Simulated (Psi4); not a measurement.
**Run report: SiH₂SCl₂, single-point calculation**

SiH₂SCl₂, computed with HF/def2-TZVPP, RHF (Psi4 1.11).

The geometry comes from this level: PBE0-D4/def2-TZVP.

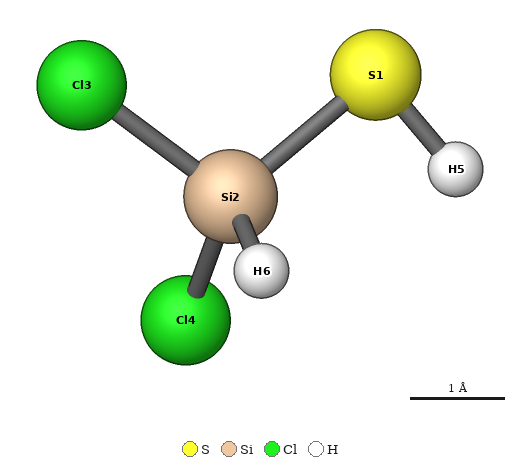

**Figure 1.** The structure as given in the input (ball-and-stick view, seen at a tilt; atoms are numbered from 1 in the order of the input).

**Input (cl2h2ssi.dat)**
```
memory 1.6 GB

molecule system {
  S     -1.479200     0.743900    -0.447400
  Si     0.298900    -0.115500     0.304700
  Cl    -0.078900    -0.550300     2.257200
  Cl     0.810100    -1.815900    -0.703600
  H     -0.968900     0.884900    -1.684800
  H      1.460000     0.788900     0.227800
  units angstrom
  symmetry c1
}

set basis def2-TZVPP
set reference rhf
set scf_type df
set guess sad

e_tot, wfn = energy('scf', return_wfn=True)
```

Machine: 1 thread of Intel Xeon (Granite Rapids), 16 GiB of memory available, shared host.

Run as:
```bash
psi4 -n 1 cl2h2ssi.dat cl2h2ssi.out
```

**Output**
```
Psi4 1.11 release

   => Loading Basis Set <=

    Name: DEF2-TZVPP
    Role: ORBITAL
    Keyword: BASIS

         ---------------------------------------------------------
                                   SCF
                              RHF Reference
                        1 Threads,   1525 MiB Core
         ---------------------------------------------------------

  ==> Geometry <==

    Molecular point group: c1
    Full point group: C1

    Geometry (in Angstrom), charge = 0, multiplicity = 1:

       Center              X                  Y                   Z               Mass
    ------------   -----------------  -----------------  -----------------  -----------------
         S           -1.381653473501     1.202600785135    -0.804326712880    31.972071174400
         SI           0.396446526499     0.343200785135    -0.052226712880    27.976926534650
         CL           0.018646526499    -0.091599214865     1.900273287120    34.968852682000
         CL           0.907646526499    -1.357199214865    -1.060526712880    34.968852682000
         H           -0.871353473501     1.343600785135    -2.041726712880     1.007825032230
         H            1.557546526499     1.247600785135    -0.129126712880     1.007825032230

  Running in c1 symmetry.

  Rotational constants: A =      0.08267  B =      0.07785  C =      0.04313 [cm^-1]
  Rotational constants: A =   2478.51374  B =   2333.74797  C =   1292.90074 [MHz]
  Nuclear repulsion =  338.953449621392451

  Charge       = 0
  Multiplicity = 1
  Electrons    = 66
  Nalpha       = 33
  Nbeta        = 33

  ==> Algorithm <==

  SCF Algorithm Type is DF.
  DIIS enabled.
  MOM disabled.
  Fractional occupation disabled.
  Guess Type is SAD.
  Energy threshold   = 1.00e-06
  Density threshold  = 1.00e-06
  Integral threshold = 1.00e-12

  ==> Primary Basis <==

  Basis Set: DEF2-TZVPP
    Blend: DEF2-TZVPP
    Number of shells: 68
    Number of basis functions: 196
    Number of Cartesian functions: 222
    Spherical Harmonics?: true
    Max angular momentum: 3

   => Loading Basis Set <=

    Name: (DEF2-TZVPP AUX)
    Role: JKFIT
    Keyword: DF_BASIS_SCF

  ==> Integral Setup <==

  DFHelper Memory: AOs need 0.155 GiB; user supplied 1.118 GiB.
  SCF_SUBTYPE=INCORE selected. In-core MEM_DF algorithm will be used.
  Using in-core AOs.

  ==> MemDFJK: Density-Fitted J/K Matrices <==

    J tasked:                   Yes
    K tasked:                   Yes
    wK tasked:                   No
    Memory [MiB]:              1144
    Algorithm:                 Core
    Schwarz Cutoff:           1E-12
    Mask sparsity (%):       7.4708
    Fitting Condition:        1E-10

   => Auxiliary Basis Set <=

  Basis Set: (DEF2-TZVPP AUX)
    Blend: DEF2-UNIVERSAL-JKFIT
    Number of shells: 164
    Number of basis functions: 548
    Number of Cartesian functions: 660
    Spherical Harmonics?: true
    Max angular momentum: 4

  Minimum eigenvalue in the overlap matrix is 2.7510369018E-03.
  Reciprocal condition number of the overlap matrix is 5.4764544612E-04.
    Using symmetric orthogonalization.

  ==> Pre-Iterations <==

  SCF Guess: Superposition of Atomic Densities via on-the-fly atomic UHF (no occupation information).

   -------------------------
    Irrep   Nso     Nmo
   -------------------------
     A        196     196
   -------------------------
    Total     196     196
   -------------------------

  ==> Iterations <==

                           Total Energy        Delta E     RMS |[F,P]|

   @DF-RHF iter SAD: -1606.59223462756131   -1.60659e+03   0.00000e+00
   @DF-RHF iter   1: -1606.76361679534739   -1.71382e-01   1.82510e-03 DIIS/ADIIS
   @DF-RHF iter   2: -1606.80871596391808   -4.50992e-02   6.94108e-04 DIIS/ADIIS
   @DF-RHF iter   3: -1606.81628679665846   -7.57083e-03   1.67036e-04 DIIS/ADIIS
   @DF-RHF iter   4: -1606.81727772243903   -9.90926e-04   6.21690e-05 DIIS
   @DF-RHF iter   5: -1606.81746844039617   -1.90718e-04   1.62911e-05 DIIS
   @DF-RHF iter   6: -1606.81748174551103   -1.33051e-05   4.37005e-06 DIIS
   @DF-RHF iter   7: -1606.81748263936538   -8.93854e-07   1.09688e-06 DIIS
   @DF-RHF iter   8: -1606.81748269661125   -5.72459e-08   2.60438e-07 DIIS
  Energy and wave function converged.

  ==> Post-Iterations <==

    Orbital Energies [Eh]
    ---------------------

    Doubly Occupied:

       1A   -104.843892     2A   -104.842487     3A    -91.971028
       4A    -68.880951     5A    -10.573956     6A    -10.572516
       7A     -8.977822     8A     -8.040576     9A     -8.039521
      10A     -8.039505    11A     -8.039106    12A     -8.038088
      13A     -8.038054    14A     -6.659015    15A     -6.658385
      16A     -6.657550    17A     -6.220850    18A     -4.328326
      19A     -4.327779    20A     -4.326724    21A     -1.133274
      22A     -1.103116    23A     -0.992809    24A     -0.711442
      25A     -0.593773    26A     -0.567454    27A     -0.553887
      28A     -0.519864    29A     -0.485467    30A     -0.484557
      31A     -0.470341    32A     -0.450924    33A     -0.402908

    Virtual:

      34A      0.123842    35A      0.127362    36A      0.144027
      37A      0.146378    38A      0.191287    39A      0.251931
      40A      0.254532    41A      0.267556    42A      0.279978
      43A      0.297080    44A      0.324327    45A      0.339155
      46A      0.340815    47A      0.359745    48A      0.380493
      49A      0.436338    50A      0.448188    51A      0.462829
      52A      0.486596    53A      0.499617    54A      0.506519
      55A      0.524985    56A      0.537630    57A      0.562838
      58A      0.583360    59A      0.596567    60A      0.621282
      61A      0.652759    62A      0.675103    63A      0.689216
      64A      0.711799    65A      0.722904    66A      0.756516
      67A      0.798699    68A      0.808747    69A      0.837141
      70A      0.857349    71A      0.869300    72A      0.884845
      73A      0.927277    74A      0.965000    75A      1.016443
      76A      1.036434    77A      1.095053    78A      1.112832
      79A      1.157982    80A      1.190106    81A      1.222155
      82A      1.244253    83A      1.275440    84A      1.340564
      85A      1.378886    86A      1.380837    87A      1.431931
      88A      1.464699    89A      1.475854    90A      1.484814
      91A      1.498420    92A      1.512756    93A      1.526640
      94A      1.628814    95A      1.738991    96A      1.749923
      97A      1.778831    98A      1.804302    99A      1.835250
     100A      1.858319   101A      1.869745   102A      1.965795
     103A      2.012939   104A      2.034090   105A      2.062244
     106A      2.078406   107A      2.092005   108A      2.094698
     109A      2.111230   110A      2.143147   111A      2.165613
     112A      2.176772   113A      2.182059   114A      2.194315
     115A      2.219056   116A      2.227559   117A      2.265909
     118A      2.271828   119A      2.313004   120A      2.364354
     121A      2.393474   122A      2.394025   123A      2.403817
     124A      2.412586   125A      2.459254   126A      2.494266
     127A      2.533947   128A      2.538751   129A      2.566607
     130A      2.571226   131A      2.596164   132A      2.612904
     133A      2.635437   134A      2.673286   135A      2.701009
     136A      2.735447   137A      2.796928   138A      2.822352
     139A      2.883937   140A      2.909232   141A      2.936265
     142A      3.107544   143A      3.222788   144A      3.292415
     145A      3.566355   146A      3.576411   147A      3.639239
     148A      3.666475   149A      3.842053   150A      3.859707
     151A      3.939561   152A      4.066411   153A      4.115677
     154A      4.257852   155A      4.280283   156A      4.310752
     157A      4.325477   158A      4.347650   159A      4.813504
     160A      4.850137   161A      4.872251   162A      4.904769
     163A      5.279213   164A      5.369458   165A      5.396784
     166A      6.851847   167A      6.859504   168A      7.078595
     169A      7.309753   170A      7.320495   171A      7.330481
     172A      7.389050   173A      7.781481   174A      8.649361
     175A      8.661279   176A      8.670778   177A      8.678779
     178A      8.732504   179A      8.767592   180A      8.783439
     181A      8.788934   182A      8.802338   183A      8.814222
     184A      9.575945   185A      9.890785   186A      9.966340
     187A     11.501706   188A     11.508692   189A     11.512059
     190A     11.519991   191A     11.565855   192A     11.959817
     193A     12.338909   194A     20.514824   195A     25.625095
     196A     25.807684

    Final Occupation by Irrep:
              A
    DOCC [    33 ]
    NA   [    33 ]
    NB   [    33 ]

  @DF-RHF Final Energy: -1606.81748269661125

   => Energetics <=

    Nuclear Repulsion Energy =            338.9534496213924513
    One-Electron Energy =               -2898.4498994563327869
    Two-Electron Energy =                 952.6789671383291989
    Total Energy =                      -1606.8174826966112505

Computation Completed

Properties will be evaluated at   0.000000,   0.000000,   0.000000 [a0]

Properties computed using the SCF density matrix

 Multipole Moments:

 ------------------------------------------------------------------------------------
     Multipole            Electronic (a.u.)      Nuclear  (a.u.)        Total (a.u.)
 ------------------------------------------------------------------------------------

 L = 1.  Multiply by 2.5417464519 to convert [e a0] to [Debye]
 Dipole X            :          0.4379434           -0.2324916            0.2054518
 Dipole Y            :         -3.3838389            3.7946680            0.4108291
 Dipole Z            :          2.3906238           -2.8262046           -0.4355808
 Magnitude           :                                                    0.6330258

 ------------------------------------------------------------------------------------

	total time  =          2 seconds =       0.03 minutes

    Psi4 run time: 0:00:01.83
```

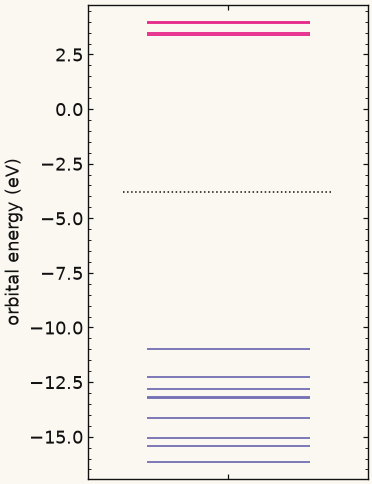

**Figure 2.** Orbital energies near the frontier; the dotted line parts filled from empty levels, and levels within 0.02 eV of each other stand side by side. Highest filled −10.96 eV, lowest empty 3.37 eV, 14.33 eV apart.

**Key numbers**

| quantity | value |
| --- | --- |
| outcome | converged |
| total energy | −1606.817483 hartree |
| basis functions | 196 |
| HOMO | −10.96 eV |
| LUMO | 3.37 eV |
| dipole moment | 1.61 D |
| wall time | 2.6 s |
| peak memory | 0.39 GiB |
